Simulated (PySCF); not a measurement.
System: C6H9FOSi.

Input file:

```
{"job": {"kind": "nmr", "xc": "PBE0", "basis": "pcSseg-1"}, "charge": 0, "multiplicity": 1}
C      3.358890    -0.753653     0.810866
C      2.225195    -0.744931     0.380612
C      0.865295    -0.686630    -0.114470
C      0.656063     0.438289    -1.154303
O     -0.634828     0.436982    -1.689369
C     -1.644366     0.926674    -0.851449
C     -1.972172     0.024414     0.325775
F     -2.523198    -1.160274    -0.147043
Si    -0.384892    -0.413502     1.291238
H      4.363302    -0.773518     1.190388
H      0.598046    -1.640033    -0.604841
H      0.897631     1.419055    -0.694382
H      1.349078     0.291445    -1.996155
H     -2.541571     1.030625    -1.481857
H     -1.384702     1.933533    -0.460700
H     -2.725277     0.530835     0.956835
H     -0.571684    -1.615288     2.149427
H      0.043626     0.765556     2.103347
```

Command:

```sh
OMP_NUM_THREADS=1 python probes_run.py task.json out
```

Geometry: PBE0-D3(BJ)/def2-SVP.

Theory: PBE0/pcSseg-1, SCF density, gas phase, non-relativistic (PySCF 2.14.0).

Predict the electron density and electron localisation function between the atoms.

Answer. C–C (1.21 Å): ρ at the midpoint is about 2.7 e/Å³; the ELF peaks at about 0.85 between the atoms; a short, multiple covalent bond.
C–O (1.40 Å): the density is about 2.1 e/Å³ at the midpoint, with its minimum of 1.8 e/Å³ about 0.5 Å from C; the ELF peaks at about 0.90 between the atoms, as expected for a polar covalent bond.
C–H (1.07 Å): the density is about 2 e/Å³ at the midpoint; the ELF climbs to about 1 towards the hydrogen, as it does in any bond to H: a covalent bond by its length.

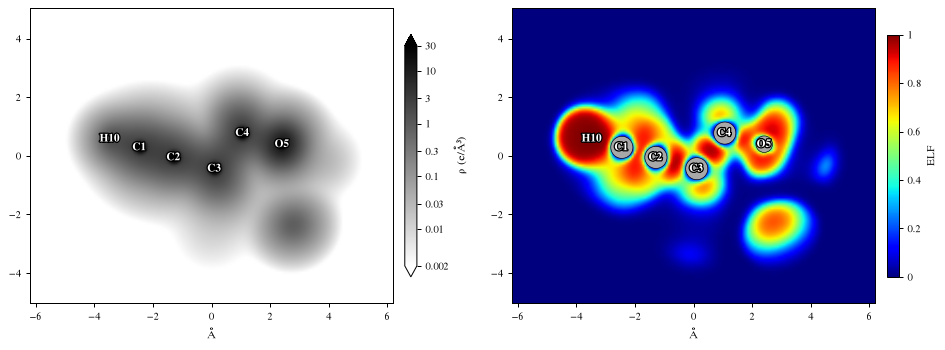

Computed electron density and electron localisation function on the plane of atoms C3, C4 and O5, in this order. Grey discs cover the atomic cores in the ELF map. 

Cost: the PBE0/pcSseg-1 NMR shielding run behind this (18 atoms in its input) took 85 s (wall time) on one thread of Arm Neoverse N1, with a peak memory of 0.96 GiB. The host was shared with other jobs.
